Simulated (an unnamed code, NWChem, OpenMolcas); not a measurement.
# Errors in the atomisation enthalpy at 298 K

6 molecules with two or more fluorines; the atomisation enthalpy at 298 K in kJ/mol, computed less measured. Shapes, held fixed at every level: PBE0-D4/def2-TZVP. Flexible molecules stand in one conformer, not always the lowest. Thermal terms are harmonic and unscaled (PBE0-D4/def2-TZVP); the spin-orbit lowering of the free atoms is taken from their spectra. Programs: unnamed code, NWChem 7.3.0, OpenMolcas 26.06. A level may come from different programs for different species; with the same settings they agree closely. Measured values: Active Thermochemical Tables, CRC Handbook of Chemistry and Physics, NIST-JANAF tables.

Levels: A = HF/3-21G; B = B3LYP/6-31G* (spherical functions); C = MP2/def2-SVP; D = CCSD/def2-TZVPP.

| molecule | from tabulated heats | A | B | C | D |
| --- | --- | --- | --- | --- | --- |
| AsF3 (arsenic trifluoride) | 1326 | -660 | -22 | -88 | -83 |
| BBrF2 (SMILES FB(F)Br) | 1661 | -523 | -6 | +21 | -79 |
| CHF3 (trifluoromethane) | 1869 | -769 | +5 | -17 | -94 |
| SiH2F2 (SMILES F[SiH2]F) | 1836 | -713 | -80 | -130 | -85 |
| C2H3F3 (1,1,2-trifluoroethane) | 3057 | -1168 | -65 | -134 | -200 |
| C2H4F2 (1,1-difluoroethane) | 2965 | -976 | +3 | -83 | -117 |

Q: Sum up the errors.

A: 
```json
{"level": "HF/3-21G", "kind": "Hartree–Fock", "mean error": "-801.5", "mean absolute error": "801.5", "worst case": "C2H3F3"}
{"level": "B3LYP/6-31G* (spherical functions)", "kind": "global hybrid", "mean error": "-27.5", "mean absolute error": "30.2", "worst case": "SiH2F2"}
{"level": "MP2/def2-SVP", "kind": "perturbation theory", "mean error": "-71.8", "mean absolute error": "78.8", "worst case": "C2H3F3"}
{"level": "CCSD/def2-TZVPP", "kind": "coupled cluster or CI", "mean error": "-109.7", "mean absolute error": "109.7", "worst case": "C2H3F3"}
```

On this set B3LYP/6-31G* (spherical functions) has the smallest mean absolute error and HF/3-21G the largest. HF/3-21G is too low in 6 of 6; B3LYP/6-31G* (spherical functions) is too low in 4 of 6; MP2/def2-SVP is too low in 5 of 6; CCSD/def2-TZVPP is too low in 6 of 6. Heats of the atoms come from ATcT where it has them, that of boron, 570 kJ/mol, from recent work. The levels differ in basis as well as in method. With so many references in doubt the order of the levels isn't settled. The tabulated values of AsF3, BBrF2, SiH2F2, C2H3F3 are in doubt (older tables, estimates, or at odds with other calculations) and kept here. A functional in a double-zeta set wins here by errors that cancel. For HF/3-21G and CCSD/def2-TZVPP the error tends to grow with the atomisation enthalpy. Hartree–Fock lacks correlation and underbinds. Correlated wave functions converge slowly with the basis. CCSD also lacks the triples, which bind further. Relativity is left out for As, Br. Outer-core shells of As, Br are correlated, in sets that cover them unevenly. The set is small.

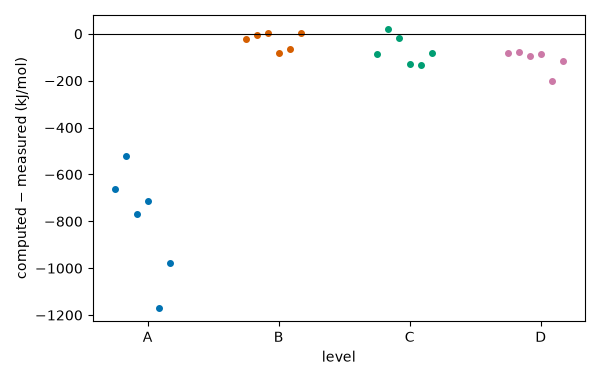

Errors of each level, one point a molecule.

Run times: PBE0-D4/def2-TZVP vibrational analysis in the unnamed code (6 runs, 4 to 8 atoms), 4.1 to 87 s each on 2 to 4 threads. Each time covers all that its run computed. Some hosts were shared, and the unnamed code was a development build.
